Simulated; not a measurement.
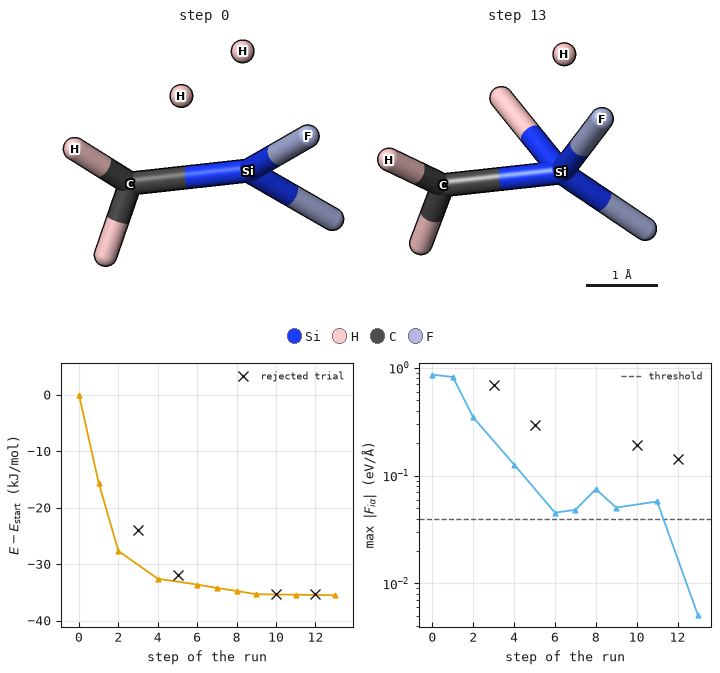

First and last geometry of a constrained relaxation of CH$_{4}$F$_{2}$Si, with the history of the run. The picture is a stick view, seen at a tilt.

The reaction that was planned forms H2–H4 and breaks Si1–H2, C3–H4 (atoms numbered from 1 in input order).

Level of theory: RKS PBE0-D4/def2-SVP. Settings: held fixed: the distance between atoms 2 (H) and 4 (H), the distance between atoms 1 (Si) and 2 (H), the distance between atoms 3 (C) and 4 (H), counting from 1; force threshold 0.04 eV/Å; at most 150 steps.

**What do the curves and the structures tell?**

It converged. Over 9 accepted moves (13 points after the start) the energy falls by 35.5 kJ/mol. The largest force component left free by the constraints goes from 0.86 to 0.0051 eV/Å. The line search rejected the trial steps at points 3, 5, 10, 12 of the run, counted from 0. The largest move after the best rigid fit is that of an F atom, 0.37 Å. Largest moves by element: F 0.37 Å, H 0.33 Å, C 0.14 Å, Si 0.11 Å. Some distances before and after: H–Si 2.029 → 1.745 Å, C–Si 1.796 → 1.727 Å, F–Si 1.582 → 1.595 Å, C–H 1.090 → 1.096 Å. Among the angles between lasting bonds that change: C–Si–F 143.8° → 125.8°, F–Si–F 97.9° → 109.4°, H–C–H 107.6° → 116.0°. Among other motions, groups turn about C–Si by about 30°. Cost: 11 s on 2 threads of AMD EPYC 9R45 96-Core, on a shared host.

| step | E − E(0), kJ/mol | largest force component, eV/Å | note |
| --- | --- | --- | --- |
| 0 | 0.00 | 0.8617 |  |
| 1 | -15.59 | 0.8203 |  |
| 2 | -27.68 | 0.3456 |  |
| 3 | -23.92 | 0.6846 | rejected |
| 4 | -32.60 | 0.1265 |  |
| 5 | -32.00 | 0.2943 | rejected |
| 6 | -33.62 | 0.0453 |  |
| 7 | -34.23 | 0.0481 |  |
| 8 | -34.76 | 0.0748 |  |
| 9 | -35.34 | 0.0505 |  |
| 10 | -35.27 | 0.1928 | rejected |
| 11 | -35.43 | 0.0575 |  |
| 12 | -35.36 | 0.1415 | rejected |
| 13 | -35.52 | 0.0051 |  |
